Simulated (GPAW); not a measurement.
Property calculation of SiH3SO

- system: SiH3SO, multiplicity 2
- method: r2SCAN/plane waves, UKS, scalar-relativistic datasets (GPAW 26.7.0)

The geometry comes from this level: PBE0-D4/def2-TZVP.

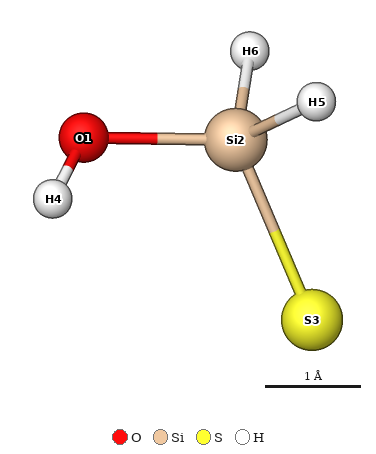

The structure (ball-and-stick view, seen at a tilt; atoms are numbered from 1 in the order of the input).

The input (run.py):
```python
from ase import Atoms
from gpaw import GPAW, PW

system = Atoms(["O", "Si", "S", "H", "H", "H"],
    positions=[[ -0.506200,  -1.252800,   0.071600],
               [  0.267300,   0.188600,   0.177600],
               [ -0.863300,   1.879100,  -0.400100],
               [ -0.970300,  -1.452500,  -0.743200],
               [  1.434000,   0.278400,  -0.746100],
               [  0.680600,   0.295200,   1.593900]])
system.center(vacuum=3.0)
system.pbc = True
system.set_initial_magnetic_moments([1.0, 0.0, 0.0, 0.0, 0.0, 0.0])

calc = GPAW(mode={"name": "pw", "ecut": 520},
            mixer={"name": "pulay", "beta": 0.1, "nmaxold": 5, "weight": 1.0},
            symmetry="off",
            occupations={"name": "fermi-dirac", "width": 0.0, "fixmagmom": True},
            convergence={"eigenstates": 1e-06},
            maxiter=80,
            xc="MGGA_X_R2SCAN+MGGA_C_R2SCAN",
            txt="-")
system.calc = calc

energy = system.get_potential_energy()
print(f"Energy = {energy:.5f} eV")
forces = system.get_forces()
print("Forces (eV/Ang)")
for symbol, f in zip(system.symbols, forces):
    print(f'{symbol:2} {f[0]:9.4f} {f[1]:9.4f} {f[2]:9.4f}')
print("Moments:", system.get_magnetic_moments().round(3))
```

Command:
```bash
python3 run.py
```

What the program printed:
```
__  _  _
 | _ |_)|_||  |
 |__||  | ||/\| - 26.7.0

units:  Angstrom and eV
cores:  1
OpenMP: False

Versions:
  Python: 3.12.14
  ASE:    3.29.0
  Numpy:  2.5.5
  Scipy:  1.18.1
  Libxc:  7.0.0

        _gpaw.cpython-312-aarch64-linux-gnu.so

Input parameters:
  mode=PW(ecut=520),
  convergence={'eigenstates': 1e-06},
  maxiter=80,
  mixer=Pulay(name='pulay', nmaxold=5, beta=0.1, weight=1.0, sigma=0.015, g_ss=None),
  occupations=Occupations(name='fermi-dirac', width=0.0, fixmagmom=True),
  symmetry=Symmetry(point_group=False, time_reversal=False),
  xc=XC(name='MGGA_X_R2SCAN+MGGA_C_R2SCAN')

Diagonalizing LCAO Hamiltonian
Converting LCAO to pw mode
       .--------------------.
      /|                    |
     / |                    |
    /  |                    |
   /   |                    |
  /    |                    |
 *     |                    |
 |     |        H           |
 |     |     S Si           |
 |     |    O     H         |
 |     .--H-----------------.
 |    /                    /
 |   /                    /
 |  /                    /
 | /                    /
 |/                    /
 *--------------------*

Atoms  # Å, Bohr magnetons
|   | symbol |        x |        y |        z |    initial magnetic moments |
|---|--------|----------|----------|----------|-----------------------------|
| 0 |      O | 3.464100 | 3.199700 | 3.817700 | ( 0.0000,  0.0000,  1.0000) |
| 1 |     Si | 4.237600 | 4.641100 | 3.923700 | ( 0.0000,  0.0000,  0.0000) |
| 2 |      S | 3.107000 | 6.331600 | 3.346000 | ( 0.0000,  0.0000,  0.0000) |
| 3 |      H | 3.000000 | 3.000000 | 3.002900 | ( 0.0000,  0.0000,  0.0000) |
| 4 |      H | 5.404300 | 4.730900 | 3.000000 | ( 0.0000,  0.0000,  0.0000) |
| 5 |      H | 4.650900 | 4.747700 | 5.340000 | ( 0.0000,  0.0000,  0.0000) |

Unit cell  # Å
| periodic |        x |        y |        z |  lengths |    angles |
|----------|----------|----------|----------|----------|-----------|
|      yes | 8.404300 | 0.000000 | 0.000000 | 8.404300 | 90.000000 |
|      yes | 0.000000 | 9.331600 | 0.000000 | 9.331600 | 90.000000 |
|      yes | 0.000000 | 0.000000 | 8.340000 | 8.340000 | 90.000000 |

Number of symmetries: 1
Symmetry operations  # r_c * U_cc + t_c -> r_c
|   | kind |            matrix            |
|---|------|------------------------------|
| 0 |  E   |  1, 0, 0,  0, 1, 0,  0, 0, 1 |

BZ-sampling:
  Number of BZ points: 1
  Number of IBZ points: 1

  Monkhorst-Pack size: [1, 1, 1]
  Monkhorst-Pack shift: [0, 0, 0]

K-points  # in reciprocal-cell coordinates
|   |                                coordinates |     weight |
|---|--------------------------------------------|------------|
| 0 | (  0.00000000,   0.00000000,   0.00000000) | 1.00000000 |

Plane wave coefficients: 8788
Cutoff: 520.0 eV

Spin-components: 2 (collinear spins)
Bands:           15
Projectors:      24
Spin-degeneracy: 1
Datatype:        float64

  Storage: CPU
  Wave functions: 4_218_240 bytes (4_218_240 per core)
  Projectors: 4_640_064 bytes (4_640_064 per core)

Parallelization:
  kpt:    1
  domain: 1
  band:   1

Density:
  Valence electrons: 19.0
  Components: 2
  Grid points: [45 50 45]
  Charge: 0.0  # |e|

Potential:
  Grid points: [45 50 45]

species:
  O:
    name:    Oxygen
    Z:       8.0
    valence: 6
    core:    2
    charge:  0.0  # [|e|]
    file:    O.PBE.gz
    compensation charges:
      type: gauss
      rc: 0.21  # [Å]
      lmax: 2
    cutoffs:
      filter: 1.17  # [Å]
      core: 0.83  # [Å]
    projectors
    | kind |    occ | energy [eV] | rcut [Å] |
    |------|--------|-------------|----------|
    |   2s |  2.000 |     -23.961 |    0.688 |
    |   2p |  4.000 |      -9.029 |    0.598 |
    |    s |        |       3.251 |    0.688 |
    |    p |        |      18.182 |    0.598 |
    |    d |        |       0.000 |    0.619 |

    Using partial waves for O as LCAO basis

  Si:
    name:    Silicon
    Z:       14.0
    valence: 4
    core:    10
    charge:  0.0  # [|e|]
    file:    Si.PBE.gz
    compensation charges:
      type: gauss
      rc: 0.33  # [Å]
      lmax: 2
    cutoffs:
      filter: 1.86  # [Å]
      core: 2.06  # [Å]
    projectors
    | kind |    occ | energy [eV] | rcut [Å] |
    |------|--------|-------------|----------|
    |   3s |  2.000 |     -10.812 |    1.058 |
    |   3p |  2.000 |      -4.081 |    1.058 |
    |    s |        |      16.399 |    1.058 |
    |    p |        |      23.130 |    1.058 |
    |    d |        |       0.000 |    1.058 |

    Using partial waves for Si as LCAO basis

  S:
    name:    Sulfur
    Z:       16.0
    valence: 6
    core:    10
    charge:  0.0  # [|e|]
    file:    S.PBE.gz
    compensation charges:
      type: gauss
      rc: 0.24  # [Å]
      lmax: 2
    cutoffs:
      filter: 1.77  # [Å]
      core: 1.66  # [Å]
    projectors
    | kind |    occ | energy [eV] | rcut [Å] |
    |------|--------|-------------|----------|
    |   3s |  2.000 |     -17.254 |    0.974 |
    |   3p |  4.000 |      -7.008 |    0.979 |
    |    s |        |       9.957 |    0.974 |
    |    p |        |      20.203 |    0.979 |
    |    d |        |       0.000 |    0.900 |

    Using partial waves for S as LCAO basis

  H:
    name:    Hydrogen
    Z:       1.0
    valence: 1
    core:    0
    charge:  0.0  # [|e|]
    file:    H.PBE.gz
    compensation charges:
      type: gauss
      rc: 0.15  # [Å]
      lmax: 2
    cutoffs:
      filter: 0.85  # [Å]
      core: 0.53  # [Å]
    projectors
    | kind |    occ | energy [eV] | rcut [Å] |
    |------|--------|-------------|----------|
    |   1s |  1.000 |      -6.494 |    0.476 |
    |    s |        |      20.717 |    0.476 |
    |    p |        |       0.000 |    0.476 |

    Using partial waves for H as LCAO basis

Reference energy: -20822.286936  # eV

eigensolver:
  PPCG
  Converge bands: occupied
  niter=2

density mixing:
  Pulay-Mixer
  Linear mixing parameters: 0.1
  Old densities: 5
  No metric

occupation numbers:
  Fixed magnetic moment: 1.000
  # Zero width

poisson solver:
  ecut: 4160.0  # eV

xc functional:
  name: MGGA_X_R2SCAN+MGGA_C_R2SCAN with 2 nearest neighbor stencil

Initialization done in: 2.102 s

convergence criteria:
- Maximum integral of absolute [eigenst]ate change: 1e-06 eV^2 / valence electron
- Maximum [total energy] change in last 3 cyles: 0.0005 eV / valence electron
- Maximum integral of absolute [dens]ity change: 0.0001 electrons / valence electron
maximum number of iterations: 80

SCF iterations
|iter     |     time |      energy | eigst |  dens |  magmom |
|---------|----------|-------------|-------|-------|---------|
|iter:   1| 00:00:04 |  -41.684154 | +0.18 |       |  +1.0023|
|iter:   2| 00:00:06 |  -35.085780 | -1.27 | -0.53 |  +1.0020|
|iter:   3| 00:00:09 |  -34.655797 | -0.93 | -0.59 |  +1.0012|
|iter:   4| 00:00:12 |  -34.692782 | -1.81 | -0.87 |  +1.0010|
|iter:   5| 00:00:15 |  -35.009786 | -1.60 | -0.93 |  +1.0000|
|iter:   6| 00:00:18 |  -35.006173 | -2.97 | -1.65 |  +1.0000|
|iter:   7| 00:00:21 |  -35.016277 | -2.63 | -1.75 |  +0.9999|
|iter:   8| 00:00:24 |  -35.016092 | -3.84 | -2.07 |  +1.0000|
|iter:   9| 00:00:26 |  -35.017060c| -3.72 | -2.23 |  +1.0000|
|iter:  10| 00:00:29 |  -35.017246c| -4.25 | -2.39 |  +1.0000|
|iter:  11| 00:00:32 |  -35.017340c| -5.43 | -2.60 |  +1.0000|
|iter:  12| 00:00:35 |  -35.017399c| -5.18 | -2.72 |  +1.0000|
|iter:  13| 00:00:38 |  -35.017403c| -5.65 | -2.88 |  +1.0000|
|iter:  14| 00:00:41 |  -35.017433c| -5.53 | -2.96 |  +1.0000|
|iter:  15| 00:00:44 |  -35.017441c| -6.21c| -3.14 |  +1.0000|
|iter:  16| 00:00:46 |  -35.017455c| -5.68 | -3.21 |  +1.0000|
|iter:  17| 00:00:49 |  -35.017454c| -6.70c| -3.41 |  +1.0000|
|iter:  18| 00:00:52 |  -35.017459c| -6.64c| -3.43 |  +1.0000|
|iter:  19| 00:00:55 |  -35.017454c| -6.87c| -3.42 |  +1.0000|
|iter:  20| 00:00:58 |  -35.017464c| -6.44c| -3.42 |  +1.0000|
|iter:  21| 00:01:01 |  -35.017460c| -7.01c| -3.43 |  +1.0000|
|iter:  22| 00:01:04 |  -35.017460c| -7.20c| -3.43 |  +1.0000|
|iter:  23| 00:01:06 |  -35.017461c| -7.19c| -3.45 |  +1.0000|
|iter:  24| 00:01:09 |  -35.017462c| -7.13c| -3.45 |  +1.0000|
|iter:  25| 00:01:12 |  -35.017472c| -6.10c| -3.45 |  +1.0000|
|iter:  26| 00:01:15 |  -35.017478c| -6.21c| -3.49 |  +1.0000|
|iter:  27| 00:01:18 |  -35.017484c| -6.26c| -3.56 |  +1.0000|
|iter:  28| 00:01:21 |  -35.017489c| -6.33c| -3.63 |  +1.0000|
|iter:  29| 00:01:24 |  -35.017494c| -5.89 | -3.68 |  +1.0000|
|iter:  30| 00:01:26 |  -35.017497c| -6.13c| -3.79 |  +1.0000|
|iter:  31| 00:01:29 |  -35.017499c| -6.43c| -3.87 |  +1.0000|
|iter:  32| 00:01:32 |  -35.017500c| -6.25c| -3.92 |  +1.0000|
|iter:  33| 00:01:35 |  -35.017499c| -5.94 | -3.97 |  +1.0000|
|iter:  34| 00:01:38 |  -35.017501c| -6.64c| -4.16c|  +1.0000|

Converged in 34 steps
SCF loop duration: 96.297 s (2.832 s/step)
Energy contributions relative to reference atoms: (reference = -20822.286936)

Energy contributions:
  Kinetic:          22.240237
  Coulomb:         -22.885650
  Zero:             -0.074351
  External:          0.000000
  Xc:              -34.297737
  Entropy:           0.000000
  Spinorbit:         0.000000
  ----------------------------
  Free energy:     -35.017501
  Extrapolated:    -35.017501

dipole moment: (0.024666, -0.143920, -0.177743)  # |e|*Ang

Total magnetic moment: (0.000000, 0.000000, 1.000000)

Local magnetic moments
|        x |        y |         z |
|----------|----------|-----------|
| 0.000000 | 0.000000 | -0.002624 |  # O    0
| 0.000000 | 0.000000 | -0.007976 |  # Si   1
| 0.000000 | 0.000000 |  0.469932 |  # S    2
| 0.000000 | 0.000000 | -0.000085 |  # H    3
| 0.000000 | 0.000000 |  0.021272 |  # H    4
| 0.000000 | 0.000000 |  0.012087 |  # H    5

Fermi levels: -2.221, -5.205
Eigenvalues  # (at kpt = [0.000, 0.000, 0.000])
| band index |      eig [eV] | occ [0-1] |      eig [eV] | occ [0-1] |
|------------|---------------|-----------|---------------|-----------|
|          0 |       -26.056 |     1.000 |       -26.062 |     1.000 |
|        ... |               |           |               |           |
|          2 |       -13.856 |     1.000 |       -13.761 |     1.000 |
|          3 |       -11.231 |     1.000 |       -11.077 |     1.000 |
|          4 |        -9.324 |     1.000 |        -9.230 |     1.000 |
|          5 |        -9.029 |     1.000 |        -8.854 |     1.000 |
|          6 |        -8.055 |     1.000 |        -7.758 |     1.000 |
|          7 |        -7.330 |     1.000 |        -7.046 |     1.000 |
|          8 |        -6.933 |     1.000 |        -5.832 |     1.000 |
|          9 |        -6.148 |     1.000 |        -4.579 |     0.000 |
|         10 |         0.137 |     0.000 |         0.172 |     0.000 |
|         11 |         0.835 |     0.000 |         0.881 |     0.000 |
|         12 |         1.053 |     0.000 |         1.133 |     0.000 |
|         13 |         1.362 |     0.000 |         1.522 |     0.000 |
|         14 |         1.991 |     0.000 |         2.167 |     0.000 |

Gap: 4.716 eV
Transition (v -> c):
  (s=1, k=0, n=9, [0.00, 0.00, 0.00]) -> (s=0, k=0, n=10, [0.00, 0.00, 0.00])
No difference between direct/indirect transitions
Energy = -35.01750 eV

Forces  # eV/Ang
|        x |        y |        z |
|----------|----------|----------|
|  0.05101 | -0.21520 |  0.28000 |  # O    0
|  0.06395 |  0.22476 |  0.00524 |  # Si   1
|  0.01870 |  0.00004 |  0.00022 |  # S    2
| -0.10850 | -0.06329 | -0.18974 |  # H    3
|  0.01033 |  0.00925 |  0.01972 |  # H    4
|  0.00325 | -0.01208 | -0.02639 |  # H    5

Force computation time: 0.461  # s
Forces (eV/Ang)
O     0.0510   -0.2152    0.2800
Si    0.0640    0.2248    0.0052
S     0.0187    0.0000    0.0002
H    -0.1085   -0.0633   -0.1897
H     0.0103    0.0092    0.0197
H     0.0033   -0.0121   -0.0264
Moments: [-0.003 -0.008  0.47  -0.     0.021  0.012]
```

Results in brief:

| quantity | value |
| --- | --- |
| outcome | converged |
| energy relative to the program's reference atoms | −35.0175 eV |
| largest force | 0.357 eV/Å |
| dipole moment | 1.10 D |
| hardware | 1 thread of Arm Neoverse V1, 24 GiB of memory available, shared host |
| wall time | 100 s |
| peak memory | 0.47 GiB |
